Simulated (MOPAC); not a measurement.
# C4H8O (isobutyraldehyde): AM1

What is the vertical ionisation energy of C4H8O (isobutyraldehyde) at AM1? 

The results are computed with MOPAC 23.2.5.

2 further runs of the same task are left out: 2 set aside as unsound or not needed.

## Step 1: The system as given

The species is C4H8O (13 atoms), meant as a singlet with charge 0. As SMILES, `CC(C)C=O`. The shape was relaxed beforehand at AM1. This is one conformer, not always the lowest.

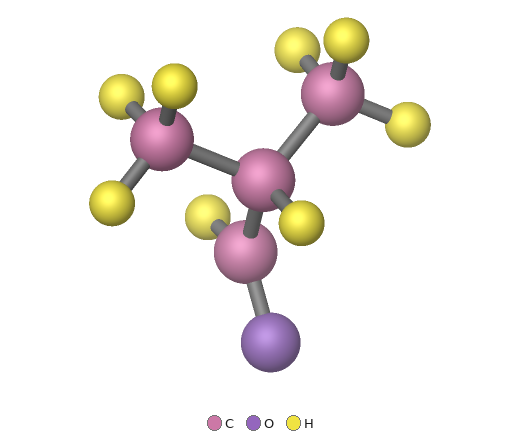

The structure, seen from a chosen angle (carbon pink, oxygen purple, hydrogen yellow).

## Step 2: The harmonic vibrations at AM1

Input file c4h8o.mop:

```
AM1 FORCE THERMO(200,600,200) THREADS=1 AUX(PRECISION=6)
C4H8O

C -1.277371 1 -0.227555 1 0.340399 1
C 0.221461 1 -0.224168 1 0.125248 1
C 0.558639 1 -0.218024 1 -1.350913 1
C 0.822852 1 0.990662 1 0.784967 1
O 1.652553 1 0.922908 1 1.690600 1
H -1.728801 1 -1.126561 1 -0.144213 1
H -1.515071 1 -0.254316 1 1.431008 1
H -1.742833 1 0.684863 1 -0.104755 1
H 0.659757 1 -1.149907 1 0.595881 1
H 0.147548 1 0.694423 1 -1.846662 1
H 1.665191 1 -0.237276 1 -1.498602 1
H 0.118121 1 -1.117228 1 -1.845101 1
H 0.460913 1 1.967290 1 0.392245 1
```

On the command line:

```console
$ mopac c4h8o.mop
```

c4h8o.out, shortened:

```text
MOPAC v23.2.5
AM1 CALCULATION RESULTS
[...]
           Empirical Formula: C4 H8 O  =    13 atoms
      MOLECULAR POINT GROUP   :   Cs
[...]
 DIPOLE           X         Y         Z       TOTAL
 POINT-CHG.    -1.338     1.957    -0.162     2.376
 HYBRID        -0.168     0.246    -0.012     0.298
 SUM           -1.505     2.203    -0.174     2.674
          GRADIENT NORM =   0.01776
[...]
          ZERO POINT ENERGY      71.487 KCAL/MOL
[...]
 FREQUENCY            55.25         C  1 -- C  2         +12.2% (668.8%)      0.0%
[...]
 FREQUENCY           147.90         C  1 -- H  6         +16.7% (294.1%)      1.2%
[...]
 FREQUENCY          3066.56         C  1 -- H  7         +22.9% ( 49.1%)     97.5%
[...]
 FREQUENCY          3091.60         C  4 -- H 13         +94.6% ( 98.3%)     99.9%
[...]
 FREQUENCY          3155.79         C  3 -- H 11         +16.9% ( 39.6%)     96.6%
[...]
 FREQUENCY          3156.28         C  1 -- H  6         +17.1% ( 39.8%)     96.7%
[...]
   TEMP. (K)   PARTITION FUNCTION   H.O.F.    ENTHALPY  HEAT CAPACITY ENTROPY
                                   KCAL/MOL   CAL/MOLE    CAL/K/MOL  CAL/K/MOL
 298.00  VIB.     0.2936D+02                  2236.9874    14.8715    14.2227
         ROT.     0.9540D+05                   888.2803     2.9808    25.7658
         INT.     0.2801D+07                  3125.2677    17.8523    39.9885
         TRA.     0.5920D+27                  1480.4672     4.9680    38.7410
         TOT.                      -53.113    4605.7348    22.8203    78.7294
 200.00  VIB.     0.8395D+01                  1027.1677    10.0081     9.3638
         ROT.     0.5245D+05                   596.1613     2.9808    24.5771
[...]
           FORCE CONSTANT IN CARTESIAN COORDINATES (Millidynes/A)
    ATOM   CHEMICAL       X               Y               Z
   NUMBER   SYMBOL  FORCE CONSTANT  FORCE CONSTANT  FORCE CONSTANT
      1       C        8.691848        8.225935        8.131157
      2       C        8.966091        9.122086        8.801622
      3       C        8.324687        8.593322        8.130931
      4       C        8.424828       14.317666        8.544664
      5       O        5.884408       12.205173        1.158165
      6       H        1.327805        1.742488        3.689575
      7       H        1.353332        4.750602        0.655453
      8       H        1.374031        1.628112        3.756002
      9       H        1.261817        1.760191        3.736681
     10       H        1.090880        1.910751        3.756514
[...]
 * JOB ENDED NORMALLY *
[...]
```

It took 0.1 s on 1 thread of Intel Xeon 6975P-C (Granite Rapids), shared host.

## Step 3: The doublet cation: a single-point energy at AM1

Input file job.mop:

```
AM1 DISP UHF CHARGE=1 1SCF THREADS=1 AUX(PRECISION=6)
C4H8O, AM1

C     -1.277371 1    -0.227555 1     0.340399 1
C      0.221461 1    -0.224168 1     0.125248 1
C      0.558639 1    -0.218024 1    -1.350913 1
C      0.822852 1     0.990662 1     0.784967 1
O      1.652553 1     0.922908 1     1.690600 1
H     -1.728801 1    -1.126561 1    -0.144213 1
H     -1.515071 1    -0.254316 1     1.431008 1
H     -1.742833 1     0.684863 1    -0.104755 1
H      0.659757 1    -1.149907 1     0.595881 1
H      0.147548 1     0.694423 1    -1.846662 1
H      1.665191 1    -0.237276 1    -1.498602 1
H      0.118121 1    -1.117228 1    -1.845101 1
H      0.460913 1     1.967290 1     0.392245 1
```

On the command line:

```console
$ mopac job.mop
```

job.out, shortened:

```text
MOPAC v23.2.5
AM1 CALCULATION RESULTS
[...]
           Empirical Formula: C4 H8 O  =    13 atoms
      MOLECULAR POINT GROUP   :   Cs
[...]
     SCF FIELD WAS ACHIEVED
[...]
                              SUM =        174.43415 KCAL/MOL = FINAL HEAT OF FORMATION
          TOTAL ENERGY            =       -933.26947 EV
          ELECTRONIC ENERGY       =      -3259.55704 EV
          CORE-CORE REPULSION     =       2326.28756 EV
          COSMO AREA              =        119.22 SQUARE ANGSTROMS
          COSMO VOLUME            =        107.08 CUBIC ANGSTROMS
          IONIZATION POTENTIAL    =         17.191594 EV
          ALPHA SOMO LUMO (EV)    =        -17.192 -6.920
          BETA  SOMO LUMO (EV)    =        -17.209 -9.163
          NO. OF ALPHA ELECTRONS  =         15
          NO. OF BETA  ELECTRONS  =         14
          MOLECULAR WEIGHT        =         72.1066         POINT GROUP:  Cs
[...]
              NET ATOMIC CHARGES AND DIPOLE CONTRIBUTIONS
  ATOM NO.   TYPE          CHARGE      No. of ELECS.   s-Pop       p-Pop
    1          C          -0.238740        4.2387     1.23250     3.00624
    2          C          -0.105194        4.1052     1.23627     2.86893
    3          C          -0.238817        4.2388     1.23250     3.00631
    4          C           0.201146        3.7989     1.32326     2.47560
    5          O           0.144247        5.8558     1.91290     3.94286
    6          H           0.159799        0.8402     0.84020
    7          H           0.115120        0.8849     0.88488
    8          H           0.111489        0.8885     0.88851
    9          H           0.171799        0.8282     0.82820
   10          H           0.111461        0.8885     0.88854
   11          H           0.115090        0.8849     0.88491
   12          H           0.159755        0.8402     0.84025
[...]
 DIPOLE           X         Y         Z       TOTAL
 POINT-CHG.    -0.055     1.580    -0.058     1.582
 HYBRID         0.173     0.302     0.189     0.396
 SUM            0.118     1.882     0.131     1.890
[...]
                    (S**2)  =    0.765315
[...]
 * JOB ENDED NORMALLY *
[...]
```

Wall time 0.04 s (1 thread of Intel Xeon 6975P-C (Granite Rapids), shared host).

## Step 4: What came out

Level: AM1.

| quantity | value |
| --- | --- |
| run 2, AM1: heat of formation | -53.1 kcal/mol |
| run 2, AM1: lowest harmonic wavenumber | 55 cm⁻¹ |
| run 2, AM1: highest harmonic wavenumber | 3156 cm⁻¹ |
| run 2, AM1: zero-point energy | 299.1 kJ/mol |
| doublet cation: total energy | -34.29702 Eh |
| doublet cation: HOMO energy (over α and β) | -17.19 eV |
| doublet cation: LUMO energy (over α and β) | -9.16 eV |
| doublet cation: heat of formation | 174.4 kcal/mol |
| doublet cation: ⟨S²⟩ | 0.765 |
| vertical ionisation energy (to the doublet cation) | 9.867 eV |

What this shows: Removing an electron at fixed nuclei costs 9.87 eV (952 kJ/mol). All 33 modes (run 2, AM1) are real, so the shape is a minimum at this level.
